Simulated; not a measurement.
# What density does to amorphous Al₂O₃

Five cells of 90 atoms were melted with the pair potential of Pedone and co-workers (2006) and cooled at 50 K/ps, then relaxed with PBE at fixed density. Neighbours are counted within 2.3 Å of Al in all cells; bars show the error that counting so few atoms brings.

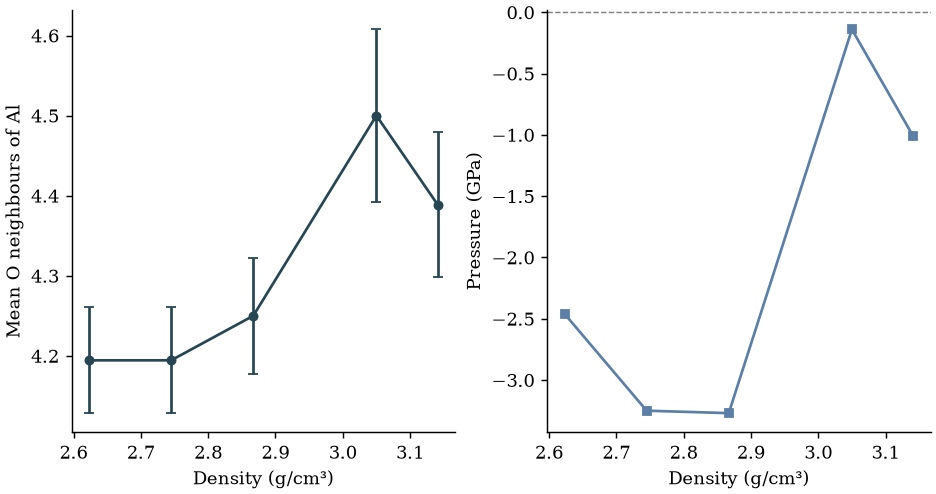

The mean number of O neighbours of an Al atom tends to rise, from 4.19 at 2.623 g/cm³ to 4.39 at 3.141 g/cm³, though cells this small scatter. PBE finds tension in all of these cells, so they would rather be denser.

Values given without a source come from calculations.

Measured cost of the runs behind these results (relaxation of atoms, PBE, Al2O3, 90 atoms, k-mesh 1×1×1, cutoff 420 eV), on shared hosts:

| hardware | runs | wall time |
| --- | --- | --- |
| 4 threads of AMD EPYC 9B45 (Zen 5) | 1 | 18 s |
| 4 threads of Arm Neoverse V1 | 3 | 29 to 37 s each |
| 4 threads of Intel Xeon at 2.70GHz | 1 | 37 s |
